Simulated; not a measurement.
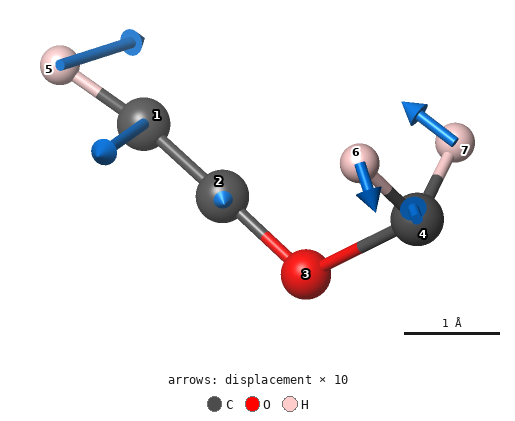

A relaxation of C$_{3}$H$_{3}$O (charge −1). The starting structure is drawn; blue arrows show the displacements, magnified 10 times. The two geometries are superimposed by the best rigid fit.

A ball-and-stick model, seen at a tilt.



All numbers below come from RKS PBE0-D4/def2-TZVPD.

The input:
```yaml
crystal:
  periodic: [false, false, false]
  atoms:
    - {symbol: C, position_ang: [0.274517, -1.886599, 1.449568]}
    - {symbol: C, position_ang: [0.433850, -1.134348, 0.468779]}
    - {symbol: O, position_ang: [0.546961, -0.484648, -0.615337]}
    - {symbol: C, position_ang: [-0.217757, 0.918860, -0.709162]}
    - {symbol: H, position_ang: [0.432060, -2.249394, 2.453666]}
    - {symbol: H, position_ang: [0.100181, 1.384317, 0.264929]}
    - {symbol: H, position_ang: [-1.267510, 0.583930, -0.479171]}
basis:
  gaussian: {orbitals: def2-TZVPD}
total_charge: -1
hamiltonian: {xc: pbe0, dispersion: d4}
relax: {f_tol: 0.005, max_steps: 200}
```

Launched with:
```bash
dft run in.yaml --threads 2 --pin off --events-out ev --progress --plain --max-ram 4352MiB
```

Describe the change and its energy.

After 8 geometry steps the energy has fallen by 6.31 kJ/mol. Largest force component: 1.1 eV/Å at the start, 0.0036 eV/Å at the end. The atom that moves furthest after the best rigid fit is C1 (0.16 Å). Largest moves by element: C 0.16 Å, H 0.15 Å, O 0.01 Å. Among the contacts that change: C1–C2 1.246 → 1.216 Å, O3–C4 1.601 → 1.573 Å, C1–H5 1.079 → 1.060 Å, C4–H6 1.125 → 1.109 Å. Among the angles between lasting bonds that change: C2–C1–H5 156.4° → 176.9°, C1–C2–O3 173.1° → 177.0°.

A run of the PBE0-D4/def2-TZVPD calculation behind this (7 atoms in its input) took 32 s of wall time on 2 threads of Arm Neoverse V1. The host was shared, and the program was a development build.
